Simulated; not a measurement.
# Dielectric response of BeTe (110) films, part 5 of 5

How well do thin zincblende BeTe (110) films screen a perpendicular field?

Plane-wave DFT, PBE, built-in PAW (the session's first sound run).

So far. Step 26 (The bulk crystal): The gap is 1.99 eV. Step 27 (Band edges against the vacuum, levels PBE): The program warns that the averaged potential varies by 0.01 eV in the slab's middle, which these edges carry as an error.

## (28) The bulk with HSE06, k-mesh 6×6×6

This step: plane-wave DFT, HSE06, built-in PAW.

System of this step: zincblende BeTe. It takes space group F-43m (No. 216, cubic). The conventional cell has a = 5.630 Å, b = 5.630 Å, c = 5.630 Å, α = 90.00°, β = 90.00°, γ = 90.00°. Be has 4 Te at 2.44 Å nearest. Nearest to Te lie 4 Be at 2.44 Å. Farther neighbours and most contacts between anions are not listed.

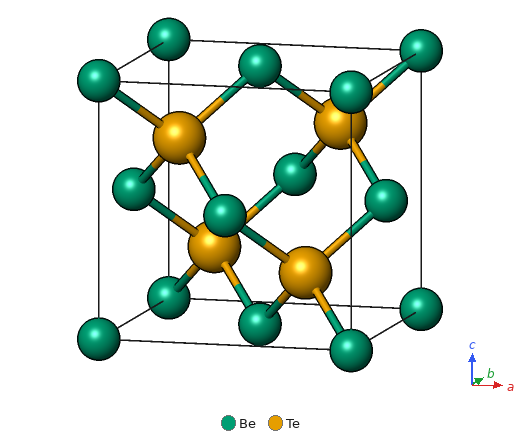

The cell of this step (beryllium teal, tellurium orange). Bonds to atoms that aren't drawn are left out. Some periodic images of atoms are drawn too.

A hybrid functional removes part of the gap error, and is affordable in the small bulk cell.

The input, input.yaml:

```yaml
crystal:
  lattice:
    - [0.0, 2.815, 2.815]
    - [2.815, 0.0, 2.815]
    - [2.815, 2.815, 0.0]
  atoms:
    - { symbol: Be, position: [0.0, 0.0, 0.0] }
    - { symbol: Te, position: [0.25, 0.25, 0.25] }
kpoints:
  mp_grid: { grid: [6, 6, 6] }
hamiltonian:
  xc: hse06
scf:
  occupations: { method: fixed }
  convergence: { dr2_threshold: 1.0e-08 }
output:
  eigenvalues: true
checkpoint:
  write: bulk-hse.run
  compress: false
  write_wavefunctions: false
```

Launch:

```console
dft run input.yaml --threads 4 --pin off --max-ram 8192MiB --backend cpu --events-out ev --progress --plain --runs-dir out
```

Numbers of over 12 decimals in the logs are rounded to 6 here.

The program printed:

```text
[...]
davidson cushion auto → on  (no smearing: the cushion is to keep the highest requested band from converging to the state above it; pin scf.eigensolver.cushion to override)
Crystal: 2 atoms, lattice volume = 44.613 Å³
Basis set: ecut = 420 eV, 893 PW (Γ)
Bands: 13, of which v1, the nominal top of the filled ones, is band 9 counted from 1 (8 counted from 0)
Symmetry: 24 space group operations
[...]
k-points: 16 of 216 (time reversal used)
[...]
SCF iter   1: F=—  HF=-7073.436217 eV  |F-HF|=—  |Δ(HF+E_count)|=         —  Δρ=4.08e-4  dr2=3.96e-5  ethr=1.77e-3  ⟨swp⟩=2.0  Hψ=1542  notcnv=0
[...]
SCF iter   2: F=-7073.436357 eV  HF=-7073.436322 eV  |F-HF|=3.53e-5  |Δ(HF+E_count)|=   1.05e-4  Δρ=2.02e-4  dr2=6.03e-6  ethr=2.20e-7  ⟨swp⟩=5.2  Hψ=785  notcnv=0
SCF 1 stopped early in 2 iterations: F = -7073.436357 eV  dr2 = 6.03e-6
[...]
Exchange kernel: α = 0.2500, screened, ω = 0.2079 Å⁻¹, Wigner–Seitz truncation, v(0) = 1046.6124 eV·Å³, q-mesh 6×6×6, nearest image of the exchange supercell L = 23.89 Å, pair-density grid 15×15×15, without the augmentation charges, whose exchange is taken in its separable form by FFT convolution over the k-point mesh (sized by the pseudopotential files, 24×24×24 at the most), smooth part of the exact exchange by density-matrix convolution
Frozen-core exchange: fock
SCF iter   1: F=—  HF=-7078.180925 eV  |F-HF|=—  |Δ(HF+E_count)|=         —  Δρ=3.21e-3  dr2=5.13e-3  ethr=3.35e-7  ⟨swp⟩=8.2  Hψ=1197  notcnv=0
[...]
SCF iter   5: F=-7078.181126 eV  HF=-7078.181126 eV  |F-HF|=1.92e-9  |Δ(HF+E_count)|=   7.42e-7  Δρ=1.63e-5  dr2=2.04e-6  ethr=2.68e-10  ⟨swp⟩=4.1  Hψ=1331  notcnv=0
SCF 2 stopped early in 5 iterations: F = -7078.181126 eV  dr2 = 2.04e-6
hybrid outer 1: dexx = +2.419e-3 eV, tail = 4.92e-5 eV
[...]
Frozen-core exchange: fock
SCF iter   1: F=—  HF=-7078.181264 eV  |F-HF|=—  |Δ(HF+E_count)|=         —  Δρ=4.94e-5  dr2=1.82e-6  ethr=1.37e-6  ⟨swp⟩=2.1  Hψ=483  notcnv=0
[...]
SCF iter   4: F=-7078.181264 eV  HF=-7078.181264 eV  |F-HF|=2.47e-10  |Δ(HF+E_count)|=   1.09e-8  Δρ=1.24e-6  dr2=1.18e-9  ethr=1.53e-10  ⟨swp⟩=3.0  Hψ=562  notcnv=0
SCF 3 converged in 4 iterations: F = -7078.181264 eV  dr2 = 1.18e-9
hybrid outer 2: dexx = +6.878e-7 eV, tail = 1.20e-8 eV, Δε = 2.75e-3 eV (about 8.81e-5 eV left of the loop's levels)
hybrid SCF converged: 2 outer / 9 inner (+2 warm-up), last move |dexx| = 6.88e-7 eV, tail = 1.20e-8 eV
[...]
Free energy (F): -7078.181264 eV
Frozen-core exchange: fock
[...]
Internal energy: -7078.181264 eV  (E = F + TS)
E sigma→0 (E₀):  -7078.181264 eV
Fermi energy:    6.973752 eV
[...]
--- Band table (eV; the first three rows and the last of 16) ---
  k-point 0: bands = [... 5 lower, -6.5226, 6.9738, 6.9738, 6.9738, 11.4441, 11.4441, 11.4441, 11.7669]
  k-point 1: bands = [... 5 lower, -6.2309, 4.8476, 6.5748, 6.5748, 11.3096, 12.0222, 12.0222, 13.7826]
  k-point 2: bands = [... 5 lower, -5.4963, 2.1001, 5.9858, 5.9858, 11.0009, 12.4989, 12.4989, 15.8119]
  k-point 15: bands = [... 5 lower, -4.3960, 1.6849, 3.2927, 3.6407, 11.4813, 12.0801, 15.4263, 15.7432]
```

Wall time 5 s (4 threads of Arm Neoverse V2, shared host); peak memory 1.3 GiB; 16 s of CPU time.

Numbers from this step:

| Item | Value |
| --- | --- |
| gap on the k-mesh | 2.658 eV |

The gap is 2.66 eV.

## (29) Band edges against the vacuum, levels HSE06

This step: plane-wave DFT, PBE, built-in PAW; band edges against the vacuum, bulk levels by HSE06.

System of this step: BeTe (110), 12 units. The cell holds 24 atoms: 12 Be and 12 Te. Its edges and angles: a = 3.981 Å, b = 5.630 Å, c = 39.896 Å, α = 90.0°, β = 90.0°, γ = 90.0°. It derives from BeTe (zincblende BeTe). Vacuum lies along c.

The same line-up with the hybrid's levels.

The input, align.yaml:

```yaml
surface:
  bulk: { run: bulk.run, levels_from: { run: bulk-hse.run } }
  slab: { run: end12.run, axis: 3 }
  face: plus
  period: 1.99051
```

Launch:

```console
dft align-bands align.yaml -- --threads 4 --pin off
```

The program printed:

```text
plus face
ionisation energy 5.554 eV
electron affinity 2.896 eV
  bulk: levels by hse06 on the potential of pbe; from 18.95 to 20.94 Å its average varies by 0.0144 eV and climbs by +0.0000; the bulk's density to 0.89 % (its layers are strained against the bulk's: take a thicker slab or side, or run the bulk at their strain)
  vacuum: slopes by 0.0000 eV/Å; line-up 6.1620 eV
  of the bulk's run: of the levels' run: its band edges are its mesh's, and a band can turn off it. A run with kpoints.band_path: { path: [VBM, CBM], npoints: 1 } finds the zone's; its band edges are of a coarser mesh than the slab's or the interface's, whose density can shift them: a run under levels_from is taken as it is
[...]
```

Wall time 0.07 s (4 threads).

This step gave:

- ionisation energy: 5.554 eV
- electron affinity: 2.896 eV

Check by hand: ionisation energy less affinity, 5.55 − (2.90) = 2.66 eV, is the bulk gap at this level.

The program warns that the averaged potential varies by 0.01 eV in the slab's middle, which these edges carry as an error.

## (30) A changed input

This step: plane-wave DFT, PBE, built-in PAW.

System of this step: BeTe (110), 5 units. The cell holds 10 atoms: 5 Be and 5 Te. Its edges and angles: a = 3.981 Å, b = 5.630 Å, c = 25.962 Å, α = 90.0°, β = 90.0°, γ = 90.0°. It derives from BeTe (zincblende BeTe). Vacuum lies along c.

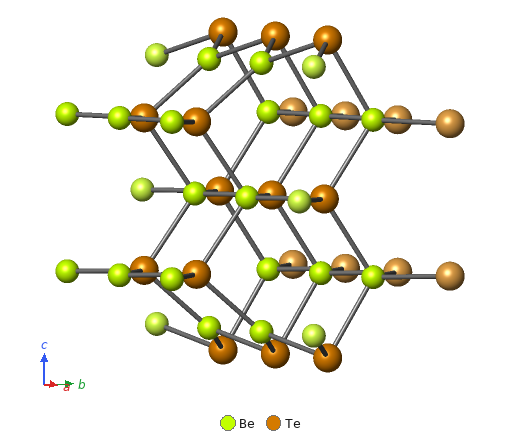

The cell of this step (beryllium green, tellurium orange). 2×1×1 cells are drawn. Some periodic images of atoms are drawn too.

A run with a changed input: it repeats the earlier run at 0.1 V/Å, 5 units with efield.dipole_correction from true to false.

The input, input.yaml:

```yaml
crystal:
  lattice:
    - [3.98101118, 0.0, 0.0]
    - [0.0, 5.63, 0.0]
    - [0.0, 0.0, 25.9620223562]
  atoms:
    - { symbol: Be, position: [0.5, 0.5536196101, 0.3639519414] }
    - { symbol: Te, position: [0.0, 0.7525832682, 0.3391452008] }
    - { symbol: Be, position: [0.0, -0.0212935455, 0.4204193609] }
    - { symbol: Te, position: [0.5, 0.2310400118, 0.4228477932] }
    - { symbol: Be, position: [0.5, 0.4822655368, 0.4999999995] }
    - { symbol: Te, position: [0.0, 0.7358357063, 0.500000001] }
    - { symbol: Be, position: [0.0, -0.0212935286, 0.5795806393] }
    - { symbol: Te, position: [0.5, 0.2310400273, 0.577152207] }
    - { symbol: Be, position: [0.5, 0.5536196272, 0.6360480582] }
    - { symbol: Te, position: [0.0, 0.7525832864, 0.6608547987] }
kpoints:
  mp_grid: { grid: [8, 6, 1] }
hamiltonian:
  xc: pbe
scf:
  occupations: { method: fixed }
  convergence: { dr2_threshold: 1.0e-10 }
efield:
  axis: 3
  dipole_correction: false
  ramp_position: 0.97
  ramp_width: 0.06
  amplitude: 0.1
output:
  write_potential: true
  write_density: true
  volumetric_format: npy
```

Launch:

```console
dft run input.yaml --threads 4 --pin off --max-ram 8192MiB --backend cpu --events-out ev --progress --plain --runs-dir out
```

The program printed:

```text
[...]
Crystal: 10 atoms, lattice volume = 581.889 Å³
Basis set: ecut = 420 eV, 11417 PW (Γ)
Bands: 55, of which v1, the nominal top of the filled ones, is band 45 counted from 1 (44 counted from 0)
Symmetry: 2 space group operations
k-points: 20 of 48 (time reversal used)
[...]
SCF iter   1: F=—  HF=-35366.112238 eV  |F-HF|=—  |Δ(HF+E_count)|=         —  Δρ=1.40e-3  dr2=1.51e-1  ethr=1.77e-3  p=0.000 e·Å  V_vac-E_F(+/−)=6.29/3.91 eV  ⟨swp⟩=6.8  Hψ=4370  notcnv=0  defer=149
[...]
SCF iter  10: F=-35366.084398 eV  HF=-35366.084398 eV  |F-HF|=3.64e-11  |Δ(HF+E_count)|=   1.48e-9  Δρ=9.25e-8  dr2=7.58e-11  ethr=1.00e-12  p=0.185 e·Å  V_vac-E_F(+/−)=6.32/4.07 eV  ⟨swp⟩=18.6  Hψ=6606  notcnv=0
SCF 1 converged in 10 iterations: F = -35366.084398 eV  dr2 = 7.58e-11
[...]
SCF converged after 10 iterations
Free energy (F): -35366.084398 eV
[...]
Internal energy: -35366.084398 eV  (E = F + TS)
E sigma→0 (E₀):  -35366.084398 eV
Fermi energy:    -0.432712 eV
Dipole field:    D = 0.057635 V/Å  (p = 0.185339 e·Å, saw-weighted)
Work function:   not extracted (applied field tilts the vacuum); planar V_es + V_field profile in the machine report
[...]
--- Band table (eV; the first three rows and the last of 20) ---
  k-point 0: bands = [... 41 lower, -1.1015, -0.8425, -0.8261, -0.4327, 1.8526, 2.5504, 2.5934, 3.0663, ... 6 higher]
  k-point 1: bands = [... 41 lower, -1.0899, -0.9563, -0.9095, -0.6883, 1.9182, 2.6269, 2.6956, 2.9926, ... 6 higher]
  k-point 2: bands = [... 41 lower, -1.2839, -1.2834, -1.2048, -0.9207, 2.0451, 2.5922, 2.7939, 3.1147, ... 6 higher]
  k-point 19: bands = [... 41 lower, -2.1377, -1.9124, -1.3193, -1.2364, 1.9572, 2.5853, 3.3708, 3.4789, ... 6 higher]
```

The job ended after 20 s (4 threads; peak memory 1.4 GiB).

| quantity | this run | earlier run | difference |
| --- | --- | --- | --- |
| dipole along the normal (e·Å) | 0.1853 | 0.1176 | 0.068 |
| gap on the k-mesh (eV) | 1.560 | 1.568 | -0.0081 |

With the dipole correction off, the periodic images add a field of their own to the typed one.

What moves beyond 0.01 in its unit (for the dipole 0.5 % and 5e-5 e·Å): dipole along the normal (+0.0678 e·Å).

These numbers are not those of the isolated slab.

## (31) A changed input: efield.amplitude = 0.2

Another changed input: it repeats the earlier run at 0.1 V/Å, 5 units with efield.amplitude from 0.1 to 0.2.

Edit input.yaml of step 30 so:

```diff
@@ -25,6 +25,6 @@
   axis: 3
-  dipole_correction: false
+  dipole_correction: true
   ramp_position: 0.97
   ramp_width: 0.06
-  amplitude: 0.1
+  amplitude: 0.2
 output:
```

The program printed:

```text
[...]
Crystal: 10 atoms, lattice volume = 581.889 Å³
Basis set: ecut = 420 eV, 11417 PW (Γ)
Bands: 55, of which v1, the nominal top of the filled ones, is band 45 counted from 1 (44 counted from 0)
Symmetry: 2 space group operations
k-points: 20 of 48 (time reversal used)
[...]
SCF iter  13: F=-35366.098646 eV  HF=-35366.098646 eV  |F-HF|=4.37e-11  |Δ(HF+E_count)|=  1.24e-10  Δρ=5.23e-8  dr2=1.54e-11  ethr=1.00e-12  p=0.235 e·Å  D=7.31e-2 V/Å  ΔV_dip=-1.90 eV  dr2_dipole=1.06e-13  V_vac-E_F(+/−)=6.60/3.75 eV  ⟨swp⟩=20.1  Hψ=5545  notcnv=0
SCF 1 converged in 13 iterations: F = -35366.098646 eV  dr2 = 1.54e-11
[...]
SCF converged after 13 iterations
[...]
Free energy (F): -35366.098646 eV
[...]
Internal energy: -35366.098646 eV  (E = F + TS)
E sigma→0 (E₀):  -35366.098646 eV
Fermi energy:    -0.430575 eV
Dipole field:    D = 0.073130 V/Å  (p = 0.235166 e·Å, saw-weighted, corrected)
Work function:   not extracted (applied field tilts the vacuum); planar V_es + V_field profile in the machine report
[...]
--- Band table (eV; the first three rows and the last of 20) ---
  k-point 0: bands = [... 41 lower, -1.1037, -0.8438, -0.8227, -0.4306, 1.8496, 2.5409, 2.5962, 3.0381, ... 6 higher]
  k-point 1: bands = [... 41 lower, -1.0927, -0.9586, -0.9049, -0.6848, 1.9150, 2.6243, 2.6891, 2.9865, ... 6 higher]
  k-point 2: bands = [... 41 lower, -1.2901, -1.2846, -1.1919, -0.9173, 2.0402, 2.5929, 2.7882, 3.0979, ... 6 higher]
  k-point 19: bands = [... 41 lower, -2.1430, -1.9125, -1.3269, -1.2241, 1.9505, 2.5899, 3.3688, 3.4744, ... 6 higher]
```

It took 22 s on 4 threads; peak memory 1.4 GiB.

This step gave:

| Quantity | Value |
| --- | --- |
| gap on the k-mesh | 1.552 eV |
| dipole along the normal | 0.2352 e·Å |

| quantity | this run | earlier run | difference |
| --- | --- | --- | --- |
| dipole along the normal (e·Å) | 0.2352 | 0.1176 | 0.12 |
| gap on the k-mesh (eV) | 1.552 | 1.568 | -0.016 |

The applied field differs between the two, so the dipoles differ in any case.

Besides the dipole, what moves beyond 0.01 in its unit (for the dipole 0.5 % and 5e-5 e·Å): gap on the k-mesh (-0.0162 eV).

## (32) Summary of results

| Item | Value |
| --- | --- |
| electronic ε from the thickness series | 7.47 |
| static ε from the thickness series | 8.72 |
| local electronic ε, middle of 12 units | 7.48 |
| ionisation energy, levels by PBE | 5.10 eV |
| electron affinity, levels by PBE | 3.12 eV |
| ionisation energy, levels by HSE06 | 5.55 eV |
| electron affinity, levels by HSE06 | 2.90 eV |

The films give an electronic ε of 7.47 and a static ε of 8.72. The slope of the series and the field inside the thickest film give 7.47 and 7.48, in agreement. Ions raise ε from 7.47 to 8.72. The static value rests on two thicknesses alone. HSE06 levels deepen the valence edge by 0.45 eV on the same PBE surface dipole. The alignment warns that the averaged potential still varies by 0.01 eV in the slab's middle, which the band edges carry as an error. The in-plane lattice constants are held at typed bulk values. Semilocal functionals tend to overestimate the electronic ε a little.

[Logs are printed without paths, hosts, clocks, repeated set-up lines and the standing remarks that a program may print on its own settings, such as how far it seeks lower states.]

[Hosts, paths, dates, database ids (printed as entryN), source tags and the programs' standing remarks are cut or masked in the printed files.]

[Maps of the electrostatic potential energy from the program leave out the sawtooth potential of an applied field or a dipole correction, so their vacuum need not be flat; planar profiles and work functions include it.]
